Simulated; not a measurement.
System: the La²⁺ ion, configuration [Xe] 5d1. Level of theory: scalar-relativistic Kohn-Sham, LDA (Slater exchange, VWN5 correlation), spin-unpolarised, spherical densities, finite nucleus. Computed with the in-house radial solver.

Wanted: the radial probability densities P² of 3d and 5d.

3d: outer maximum at 0.210 bohr, ⟨r⟩ = 0.260 bohr, 0 nodes, eigenvalue −834.6 eV; 5d: outer maximum at 2.15 bohr, ⟨r⟩ = 2.58 bohr, 2 nodes, eigenvalue −14.9 eV.

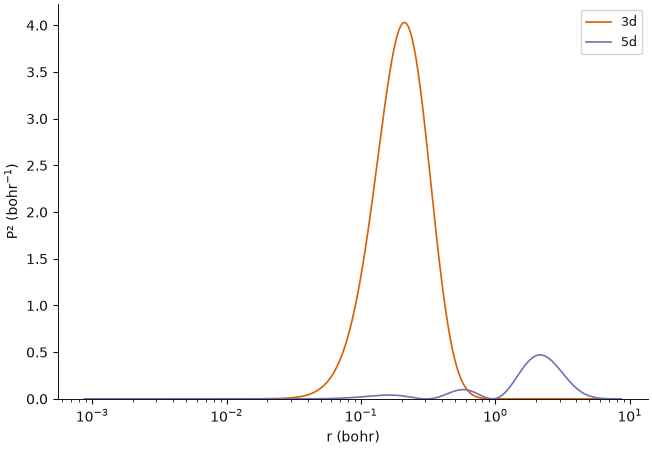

Time and hardware: the run behind this took 1.5 s (wall time) on one thread (processor not recorded).
